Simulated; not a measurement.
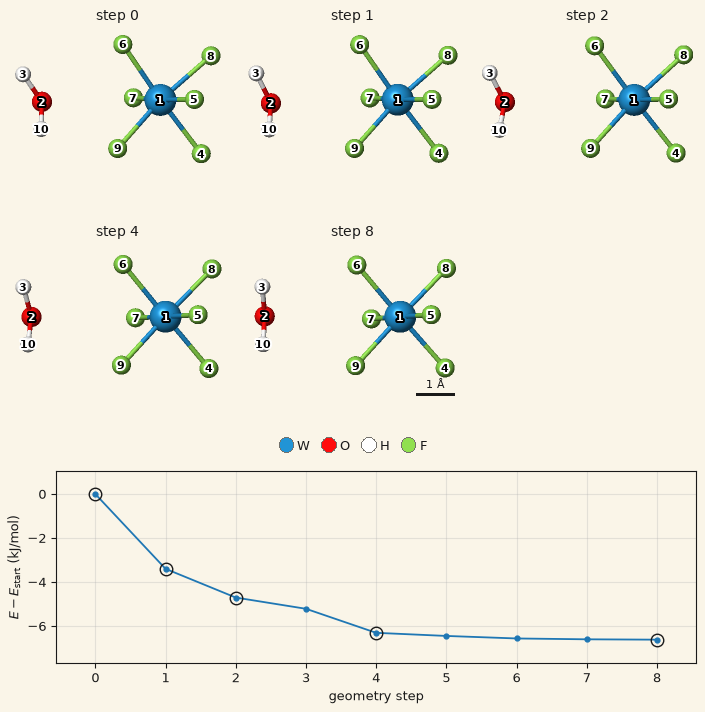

Frames of a relaxation of WH$_{2}$OF$_{6}$, marked on the history of the run. The picture is a ball-and-stick view, seen at a tilt.

The run was meant to prepare an end point of a later path (reaction) calculation, from a guessed geometry; whether the relaxed structure still is that end point isn't judged here.

Theory: RKS PBE-D4/def2-SVP. Set-up: no spin polarisation; force threshold 0.03 eV/Å; at most 50 steps.

Question: What happens along the run?

Answer: H10 moves most after the best rigid fit: 0.35 Å. By element the largest moves are H 0.35 Å, O 0.33 Å, F 0.25 Å, W 0.13 Å. Some distances before and after: W1–O2 3.145 → 3.593 Å, O2–H10 0.989 → 0.975 Å. Bond angles that change, for instance: F7–W1–F9 99.1° → 92.2°, F8–W1–F9 171.1° → 177.9°, F5–W1–F7 173.5° → 178.2°. After 8 geometry steps the energy has fallen by 6.62 kJ/mol. The largest force component goes from 0.55 to 0.0025 eV/Å. From step 0 to 1: H10 moves most (0.19 Å), energy −3.40 kJ/mol. From step 1 to 2: H10 moves most (0.13 Å), energy −1.31 kJ/mol. From step 2 to 4: H3 moves most (0.12 Å), energy −1.60 kJ/mol. From step 4 to 8: H3 moves most (0.12 Å), energy −0.31 kJ/mol.

```tsv
step	E − E(0), kJ/mol	largest force component, eV/Å
0	0.00	0.5498
1	-3.40	0.4144
2	-4.70	0.4003
3	-5.21	0.6791
4	-6.30	0.1440
5	-6.45	0.1063
6	-6.56	0.0656
7	-6.60	0.0521
8	-6.62	0.0025
```

The PBE-D4/def2-SVP relaxation behind this (10 atoms in its input) took 12 s on 4 threads of Intel Xeon Platinum 8488C (Sapphire Rapids), with a peak memory of 0.22 GiB. Command: `dft run input.yaml --threads 4 --pin off --max-ram 5120MiB --backend cpu --events-out ev --progress --plain --runs-dir out`. The host was shared, so the time is rough. The program was a development build.
